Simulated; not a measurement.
CH₂BFOS: several calculations on one system

Part 1: Relaxation

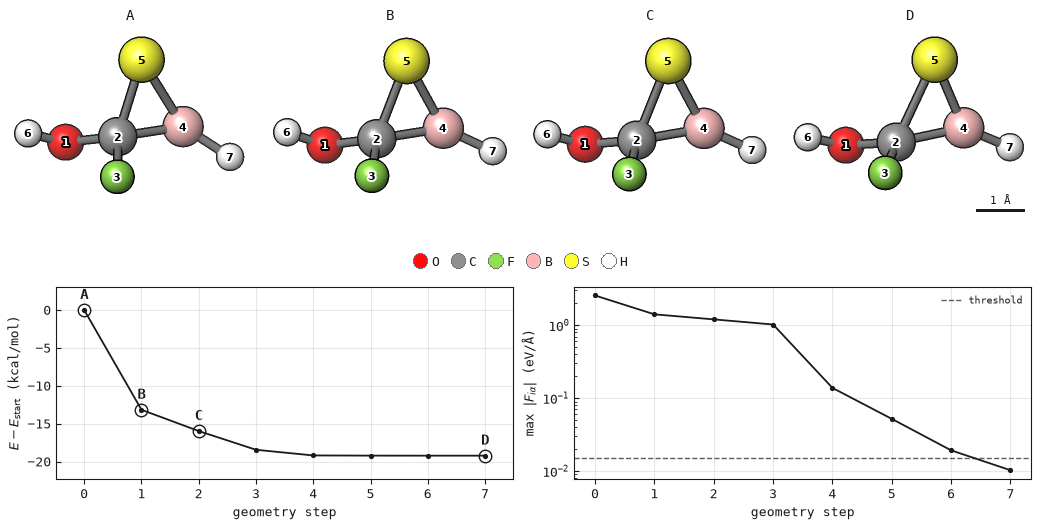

Frames of a relaxation of CH2BFOS, marked on the history of the run. A ball-and-stick model, seen face on.

The run was meant to prepare an end point of a later path (torsion) calculation, from a guessed geometry; whether the relaxed structure still is that end point isn't judged here.

The calculation used an electronic-structure code, RKS PBE0-D4/6-31G*. (no spin polarisation; force threshold 0.015 eV/Å; at most 40 steps)

### What happens along the run?

The largest moves after the best rigid fit, 0.28 Å, are those of F3 and S5. By element the largest moves are S 0.28 Å, F 0.28 Å, H 0.27 Å, B 0.16 Å, C 0.12 Å, O 0.07 Å. Some distances before and after: C2–S5 1.732 → 1.947 Å, B4–S5 1.926 → 1.748 Å, O1–C2 1.371 → 1.341 Å, O1–H6 0.945 → 0.971 Å. Among the angles between lasting bonds that change: C2–B4–S5 58.7° → 72.5°, B4–C2–S5 71.9° → 58.9°, C2–B4–H7 137.6° → 146.7°. Among other motions, torsion angles change about B4–S5 by about 45°. After 7 geometry steps the energy has fallen by 19.2 kcal/mol. The largest force component goes from 2.6 to 0.01 eV/Å. The run took 44 s on 1 thread of Intel(R) Xeon(R) Platinum 8375C CPU @ 2.90GHz (Ice Lake), with other jobs on the host, peak memory 0.18 GiB. From step 0 to 1: H7 moves most (0.17 Å), energy −13.2 kcal/mol. From step 1 to 2: F3 moves most (0.06 Å), energy −2.81 kcal/mol. From step 2 to 7: S5 moves most (0.14 Å), energy −3.25 kcal/mol.

```json
{"step": "0", "E − E(0), kcal/mol": "0.00", "largest force component, eV/Å": "2.5622"}
{"step": "1", "E − E(0), kcal/mol": "-13.16", "largest force component, eV/Å": "1.4130"}
{"step": "2", "E − E(0), kcal/mol": "-15.96", "largest force component, eV/Å": "1.2045"}
{"step": "3", "E − E(0), kcal/mol": "-18.44", "largest force component, eV/Å": "1.0247"}
{"step": "4", "E − E(0), kcal/mol": "-19.18", "largest force component, eV/Å": "0.1384"}
{"step": "5", "E − E(0), kcal/mol": "-19.20", "largest force component, eV/Å": "0.0520"}
{"step": "6", "E − E(0), kcal/mol": "-19.21", "largest force component, eV/Å": "0.0193"}
{"step": "7", "E − E(0), kcal/mol": "-19.21", "largest force component, eV/Å": "0.0103"}
```

Part 2: Relaxation

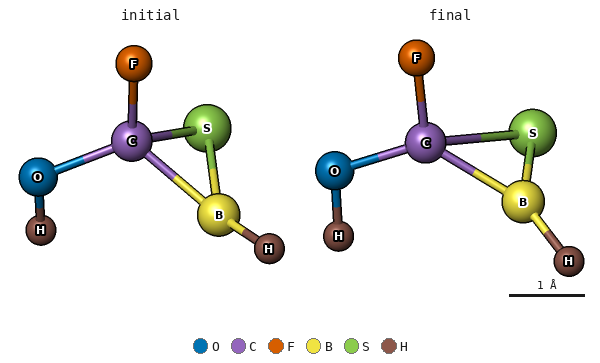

The structure of CH2BFOS before (left) and after (right) a relaxation, at one scale.

A ball-and-stick model, seen at a tilt.

The run was meant to prepare an end point of a later path (torsion) calculation, from a guessed geometry; whether the relaxed structure still is that end point isn't judged here.

Method: RKS PBE0-D4/6-31G*. Settings: no spin polarisation; force threshold 0.015 eV/Å; at most 40 steps.

Question: What changed between the two?

Answer: The energy falls by 23.8 kcal/mol in 9 geometry steps. Largest force component: 2.7 eV/Å at the start, 0.012 eV/Å at the end. The atom that moves furthest after the best rigid fit is the S atom (0.35 Å). By element the largest moves are S 0.35 Å, H 0.31 Å, F 0.26 Å, B 0.19 Å, C 0.15 Å, O 0.10 Å. Near-neighbour distances that change, for instance: C–S 1.732 → 2.058 Å, B–S 1.926 → 1.740 Å, C–F 1.368 → 1.326 Å, C–O 1.371 → 1.337 Å. Among the angles between lasting bonds that change: C–B–S 58.7° → 77.7°, B–C–S 71.9° → 55.7°, O–C–B 118.9° → 129.6°. Among other motions, torsion angles change about B–S by about 50°.

Part 3: Path

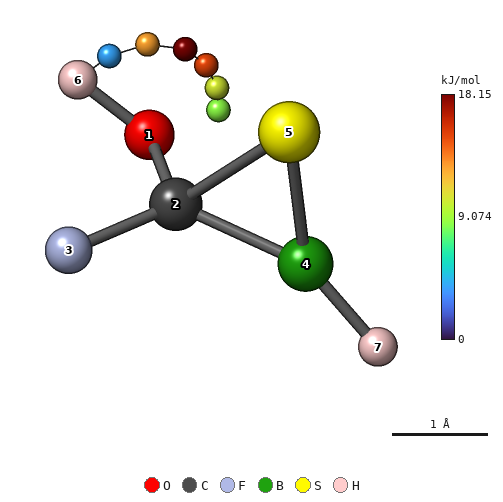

NEB run on CH₂BFOS. Images are numbered from 0 (start) to 6 (end). The start is drawn whole; smaller spheres mark the moving atoms (H) in the later images, joined by lines and coloured by the energy of the image relative to the start. Style: ball-and-stick. Shown from a free direction.

Theory: RKS PBE0-D4/6-31G*.

The input:
```yaml
crystal:
  periodic: [false, false, false]
  atoms:
    - { symbol: O, position_ang: [-0.626253, 0.080405, 1.300601] }
    - { symbol: C, position_ang: [0.061585, -0.254513, 0.199164] }
    - { symbol: F, position_ang: [0.763477, -1.397844, 0.382674] }
    - { symbol: B, position_ang: [-0.26408, 0.257863, -1.204604] }
    - { symbol: S, position_ang: [1.158388, 1.110154, -0.651821] }
    - { symbol: H, position_ang: [-0.055704, -0.04055, 2.077451] }
    - { symbol: H, position_ang: [-0.976314, 0.176583, -2.149065] }
basis:
  gaussian: { orbitals: "6-31G*" }
hamiltonian:
  xc: pbe0
  dispersion: d4
neb:
  order_check: false
  images: 5
  f_tol: 0.05
  max_iterations: 60
  final_atoms:
    - { symbol: O, position_ang: [-0.17205751, -0.24560505, 1.50824767] }
    - { symbol: C, position_ang: [0.21192435, -0.43840487, 0.24193429] }
    - { symbol: F, position_ang: [0.89737124, -1.57290899, 0.19474416] }
    - { symbol: B, position_ang: [-0.24313436, 0.27310614, -1.03577783] }
    - { symbol: S, position_ang: [1.23640433, 1.10501017, -0.65369707] }
    - { symbol: H, position_ang: [-0.75977828, 0.52190091, 1.54876824] }
    - { symbol: H, position_ang: [-1.10963077, 0.28899969, -1.84981945] }
  initial_path:
    images:
      - { positions_ang: [[-0.626253, 0.080405, 1.300601], [0.061585, -0.254513, 0.199164], [0.763477, -1.397844, 0.382674], [-0.26408, 0.257863, -1.204604], [1.158388, 1.110154, -0.651821], [-0.055704, -0.04055, 2.077451], [-0.976314, 0.176583, -2.149065]] }
      - { positions_ang: [[-0.58998397, -0.00021329, 1.31810661], [0.09711485, -0.26860696, 0.19083302], [0.74500673, -1.44513561, 0.25022026], [-0.3094836, 0.29179583, -1.16864858], [1.16783002, 1.08687577, -0.51576887], [-0.08153044, 0.14591126, 2.01315307], [-0.96785459, 0.121471, -2.13349551]] }
      - { positions_ang: [[-0.55371493, -0.08083158, 1.33561222], [0.1326447, -0.28270092, 0.18250204], [0.72653646, -1.49242721, 0.11776652], [-0.3548872, 0.32572866, -1.13269315], [1.17727205, 1.06359755, -0.37971675], [-0.10735688, 0.33237252, 1.94885513], [-0.95939519, 0.06635899, -2.11792602]] }
      - { positions_ang: [[-0.5174459, -0.16144987, 1.35311783], [0.16817455, -0.29679488, 0.17417107], [0.70806619, -1.53971882, -0.01468722], [-0.40029081, 0.35966149, -1.09673773], [1.18671407, 1.04031932, -0.24366462], [-0.13318332, 0.51883378, 1.8845572], [-0.95093578, 0.01124699, -2.10235653]] }
      - { positions_ang: [[-0.40231644, -0.1895016, 1.40482778], [0.18275782, -0.34399821, 0.19675881], [0.77116787, -1.55078221, 0.05512324], [-0.34790532, 0.3308097, -1.07641776], [1.20327749, 1.06188294, -0.38034211], [-0.3420483, 0.51985616, 1.77262755], [-1.00383411, 0.10383122, -2.0181775]] }
      - { positions_ang: [[-0.28718698, -0.21755332, 1.45653772], [0.19734108, -0.39120154, 0.21934655], [0.83426956, -1.5618456, 0.1249337], [-0.29551984, 0.30195792, -1.0560978], [1.21984091, 1.08344655, -0.51701959], [-0.55091329, 0.52087853, 1.66069789], [-1.05673244, 0.19641545, -1.93399848]] }
      - { positions_ang: [[-0.17205751, -0.24560505, 1.50824767], [0.21192435, -0.43840487, 0.24193429], [0.89737124, -1.57290899, 0.19474416], [-0.24313436, 0.27310614, -1.03577783], [1.23640433, 1.10501017, -0.65369707], [-0.75977828, 0.52190091, 1.54876824], [-1.10963077, 0.28899969, -1.84981945]] }
```

Launched with:
```bash
dft run input.yaml --threads 1 --pin off --max-ram 2048MiB --backend cpu --events-out ev --progress --plain --runs-dir out
```

Question: Describe the path and its energy.

Answer: The motion is a rotation about the O1–C2 bond by about 145°. No bond forms or breaks between the ends. Among the angles between lasting bonds that change up to the highest image: F3–C2–S5 111.0° → 114.2°, O1–C2–F3 111.4° → 109.1°. The highest point, image 3, lies 18.1 kJ/mol above the start and 9.5 kJ/mol above the end; the end is at +8.6 kJ/mol relative to the start. The band converged in 8 iterations. The largest component of the band force went from 15 to 0.036 eV/Å. The climbing image converged on the top of the path. Its vibrational analysis gives one imaginary mode (381i cm⁻¹), as a transition state must have.

The run took 2.9 min on 1 thread of Intel(R) Xeon(R) Platinum 8375C CPU @ 2.90GHz (Ice Lake), on a shared host, peak memory 0.18 GiB.
